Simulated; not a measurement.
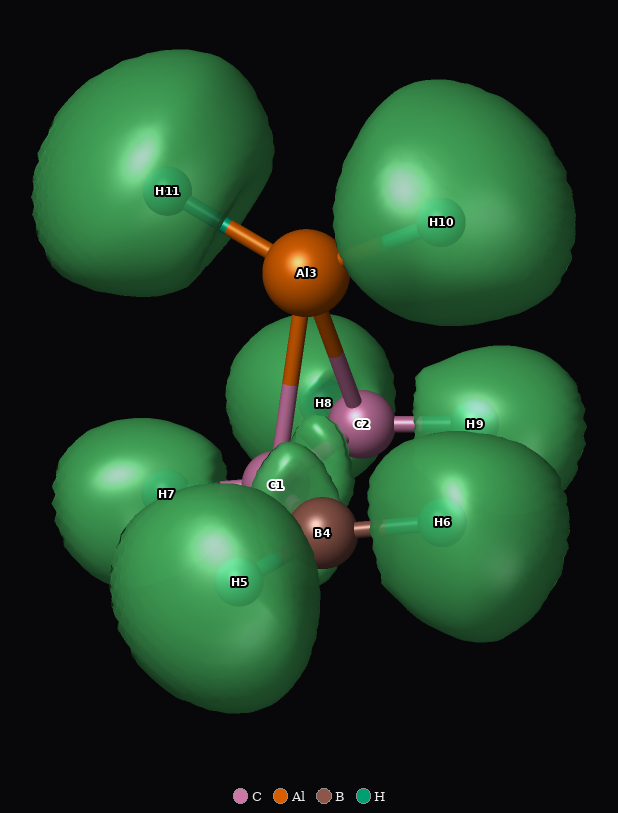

Figure 1: C$_{2}$H$_{7}$AlB (doublet). Isosurface of the ELF at 0.85 (green), seen at an oblique angle. Core shells and regions of very low density are left out.

Geometry: BLYP-D3(BJ)/def2-SVP.

Computed with an electronic-structure code, isolated molecule in a Gaussian basis; Kohn-Sham density functional theory, functional PBE0.

```xyz
11

C    -1.1674    1.1318   -0.2285
C    -1.2108    0.3017   -1.3938
Al   -0.0862   -0.6725    0.2509
B    -2.0356    0.9711    1.0296
H    -1.8932    1.7355    1.9592
H    -2.8604    0.0806    1.0873
H    -0.4094    1.9373   -0.2609
H    -0.6348    0.5487   -2.2997
H    -2.0233   -0.4361   -1.5124
H    -0.8202   -2.0071    0.6680
H     1.4604   -0.3453    0.3413
```

### Where are the electrons localised?

At this value the surface marks out one region between bonded B–C atoms (shared pairs), one region between bonded C–C atoms (shared pairs) and seven regions around hydrogen nuclei. Profiles from the grid: C–C (1.43 Å): the ELF peaks at about 0.95 between the atoms; a covalent bond. C–B (1.54 Å): the ELF peaks at about 0.95 between the atoms (a shared electron pair).

Cost: the run behind this (11 atoms in its input) took 13 s of wall time on 2 threads of Intel Xeon Platinum 8488C (Sapphire Rapids). The command was `dft run input.yaml --threads 2 --pin off --max-ram 4350MiB --events-out events.jsonl --progress --plain --runs-dir runs`. The host was shared with other jobs. The program was a development build.
